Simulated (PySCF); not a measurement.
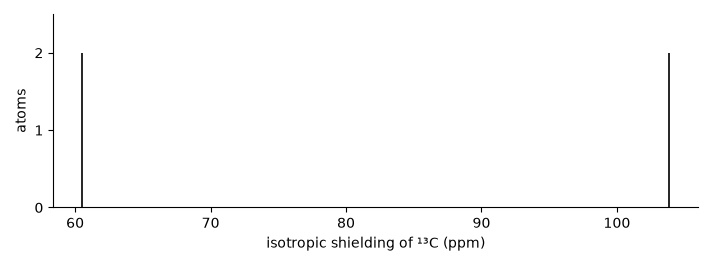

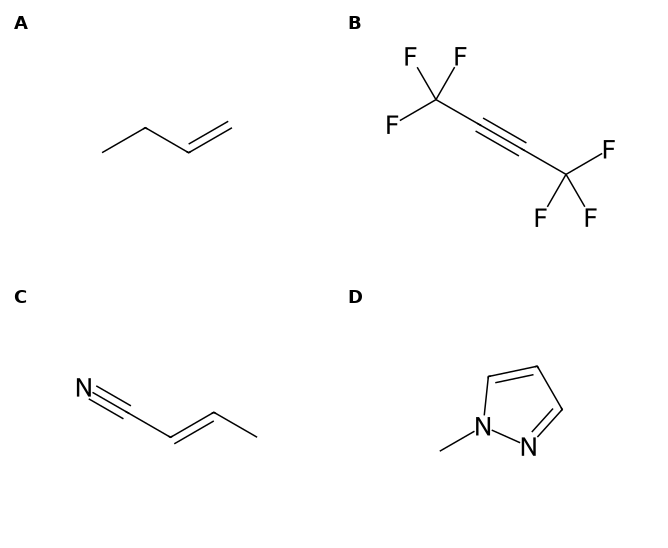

The sticks are computed shieldings of one of the molecules, for one fixed geometry (PBE0-D3(BJ)/def2-TZVP) with near-equal lines merged to their mean. Low shielding means a high chemical shift. Method: GIAO ωB97X-D/pcSseg-2 NMR shielding, non-relativistic, gas phase (PySCF 2.14.0).

Which molecule gives this pattern?

B, `FC(F)(F)C#CC(F)(F)F`. Its 4 C atoms give lines at 60.5 (2 atoms), 103.8 (2 atoms) ppm.

Time and hardware: 4 timed runs behind this (wB97X-D/pcSseg-2 NMR shielding; inputs of 10 to 12 atoms) took 20 to 51 s of wall time each, on one thread of various AMD EPYC and Intel Xeon processors. The hosts were shared with other jobs.
